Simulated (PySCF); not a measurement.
**C7H5F3 (charge +1, doublet): density, localisation and related maps**

Input file:

```
{"job": {"kind": "sp", "xc": "wB97X", "basis": "ma-def2-SVP", "d3": "d3bj", "grid": 2}, "charge": 1, "multiplicity": 2}
F      2.608159    -0.337211    -1.290983
C      2.227745     0.037310    -0.077622
F      2.738102     1.222575     0.197550
F      2.675319    -0.850725     0.799527
C      0.709934     0.067961    -0.018204
C     -0.002217    -1.148260    -0.293712
C     -1.421738    -1.198648    -0.250863
C     -2.122099    -0.060266     0.059470
C     -1.408452     1.150133     0.329541
C      0.014681     1.205529     0.288813
H      0.564612    -2.052044    -0.541692
H     -1.933431    -2.139854    -0.463875
H     -3.213812    -0.060987     0.104772
H     -1.969714     2.057133     0.575206
H      0.536105     2.141434     0.501045
```

Launched as:

```sh
OMP_NUM_THREADS=1 python redox_run.py task.json out
```

Geometry: PBE0-D3(BJ)/def2-SVP.

The calculation used PySCF, DFT single point, gas phase, functional wB97X.

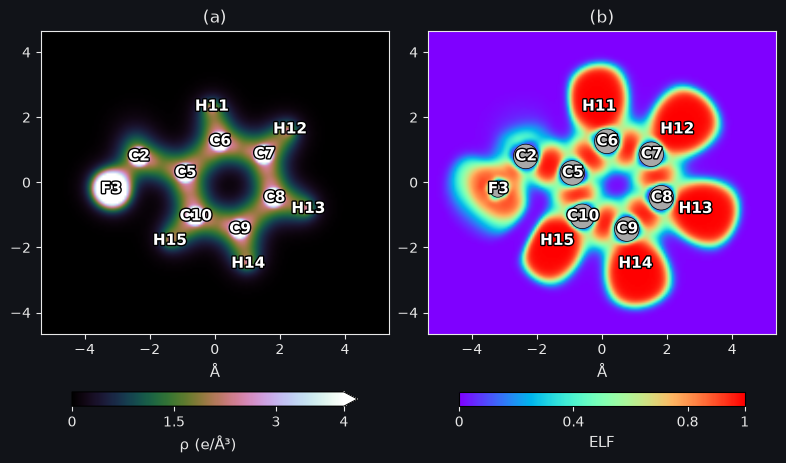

Figure 1. (a) electron density; (b) ELF on the plane of atoms F3, C2 and C5. Grey discs cover the atomic cores in the ELF map.

### Read the bonding off the picture.

The section cuts through C, F and H sites.
C–F (1.32 Å): the density is about 2.5 e/Å³ at the midpoint; the ELF peaks at about 0.85 between the atoms: a shared but strongly polarised pair.
C–C (1.37 Å): ρ at the midpoint is about 2.2 e/Å³; the ELF peaks at about 0.95 between the atoms; localised, covalent bonding.
C–H (1.09 Å): the density is about 2 e/Å³ at the midpoint; the ELF climbs to about 1 towards the hydrogen, as it does in any bond to H; a covalent bond by its length.
C–C (1.42 Å): ρ is about 2 e/Å³ halfway; the ELF peaks at about 0.95 between the atoms, as expected for a covalent bond.
C–C (1.52 Å): ρ is about 1.8 e/Å³ halfway; the ELF peaks at about 1 between the atoms: a covalent bond.
The ELF also peaks beside F3, away from the bonds: non-bonding electrons, paired or unpaired.

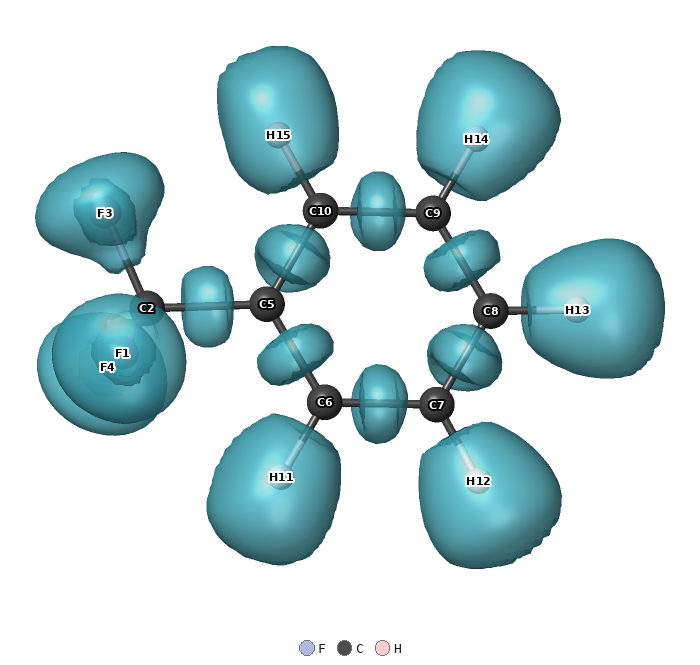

Figure 2. Isosurface of the ELF at 0.75 (cyan), seen across its widest extent. Only the valence region is drawn (cores and ρ < 0.01 e/Å³ removed).

### Describe the localisation domains.

The ELF exceeds this value in seven regions between bonded C–C atoms (shared pairs), five regions around hydrogen nuclei and three regions on F in which the atom's valence shell and bonds are merged.

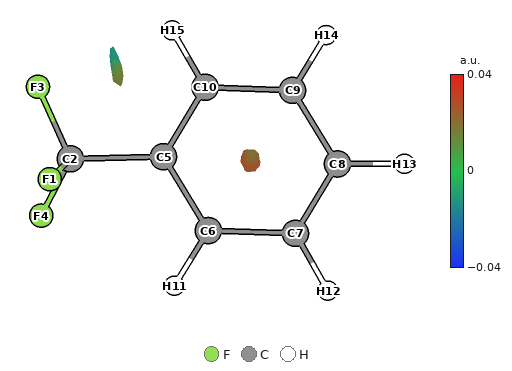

Figure 3. Non-covalent interaction (NCI) plot: the surface where the reduced density gradient is 0.5, for densities under 0.05 a.u., coloured by sign(λ₂)ρ; seen at a tilt.

### Which non-covalent interactions does the plot reveal?

- Between F3 and C2 on one side and C10 and H15 on the other: a weak contact, attractive (blue-green) on one side and crowded (olive to red) on the other
- Inside the ring or cage of C5, C6, C7, C8, C9 and C10: steric crowding (red)

The PySCF run behind this (15 atoms in its input) took 28 s on one thread of Arm Neoverse V2, with a peak memory of 1.2 GiB. The host was shared with other jobs, which can slow a run.
